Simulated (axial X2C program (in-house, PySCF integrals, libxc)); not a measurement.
## Relativistic diatomic calculation, with input and output: MtN

MtN, single determinant with Ω = 2. Computed at this level: PBE0, two-component X2C with atomic mean-field Coulomb and Gaunt terms, Mt dyall-cv3z, N dyall-av3z (cores contracted) (axial X2C program (in-house, PySCF integrals, libxc)).

## The input
```
{"zs": [109, 7], "q": 0, "bas": ["dyall-cv3z", "dyall-av3z"], "levels": ["PBE0", "HF", "M06"], "cc": true, "r0": 1.85, "thr": -2.0, "nmax": 90, "npts": 10, "nst": 2, "ntry": 6}
```

The line is the task of a batch: nuclear charges, charge, bases, the levels to run, a first guess of the distance and further settings. This report covers PBE0 with spin-orbit coupling. The log is that of the reference distance 1.69 Å, started from orbitals converged before.

Hardware: 1 thread of Arm Neoverse V1, 24 GiB of memory available, shared host.

The run was one of a batch that the task file lists, launched with:
```bash
python <driver script> task.json out
```

## Output
```
two-component X2C + atomic mean field  PBE0
basis functions 278  fitting functions 1231  grid points 5076
iter        total energy     max residual
   1     -43918.178231178     1.63e-05
   2     -43918.178231190     2.03e-05
   3     -43918.178231193     1.34e-05
   4     -43918.178231199     8.82e-06
   5     -43918.178231202     4.30e-06
   6     -43918.178231203     6.99e-07
converged
one-electron -59527.41854110  Coulomb 16114.96407097  exact exchange -168.43714489  xc functional -519.74223702  nuclear repulsion 238.91255144  atomic mean-field constant -56.45693060
```

## The points of the curve

```
R (Å)    E (hartree)  dipole (D; origin at the first atom, positive when the second is positive)  highest filled (eV)  lowest empty (eV)
1.589  −43918.164628                                                                       −1.81                −6.27              −3.81
1.639  −43918.175550                                                                       −1.98                −6.42              −3.79
1.690  −43918.178231                                                                       −2.14                −6.55              −3.76
1.749  −43918.173642                                                                       −2.29                −6.70              −3.87
1.808  −43918.163156                                                                       −2.42                −6.84              −3.97
```

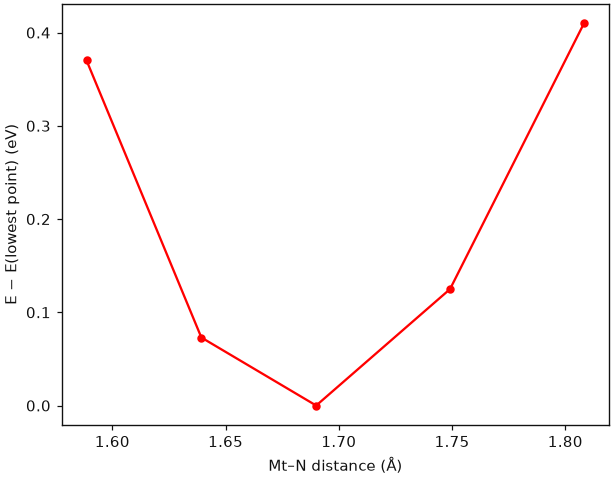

Figure 1. Energy at 5 bond lengths, for one set of occupations held fixed; the line joins the points. A polynomial of degree 3 through 5 points gives rₑ = 1.684 Å, ωₑ = 1172 cm⁻¹ and Bₑ = 0.4458 cm⁻¹. The minimum lies 4.86 eV below Mt + N, each computed as one determinant at the same level.

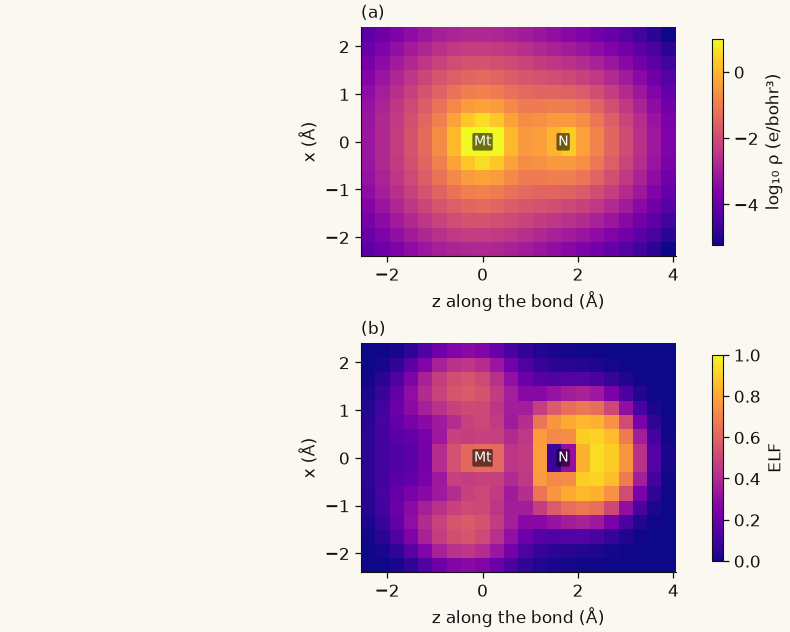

Figure 2. (a) electron density on a logarithmic scale; (b) electron localisation function, in a plane that holds the axis, at 1.69 Å, on points 0.3 Å apart (one half computed, the other mirrored); the structure near the nuclei is finer than these points.

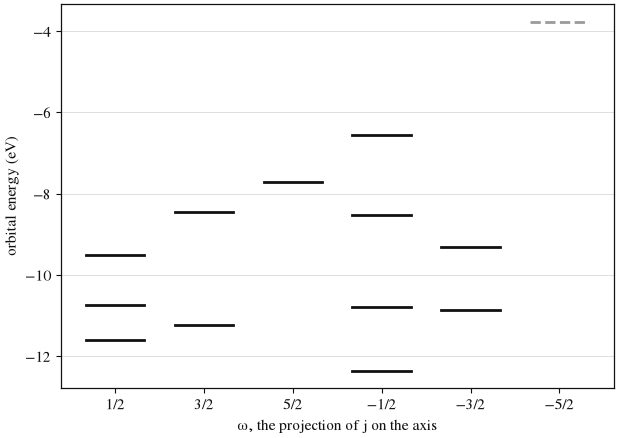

Figure 3. Orbital energies near the frontier at 1.69 Å, filled (solid) and empty (dashed). The highest filled spinor (−1/2; 32 % Mt p, 32 % N p) lies at −6.55 eV, the lowest empty one (−5/2; 96 % Mt d, 2 % N d) at −3.76 eV.

## Summary

| quantity | value |
| --- | --- |
| outcome | converged |
| bond length rₑ | 1.684 Å |
| ωₑ | 1172 cm⁻¹ |
| energy at the minimum | −43918.17827 hartree |
| depth below the fragments | 4.86 eV |
| wall time | 10 s |

## Notes

To bear in mind: 5 of the 10 points asked for were kept.
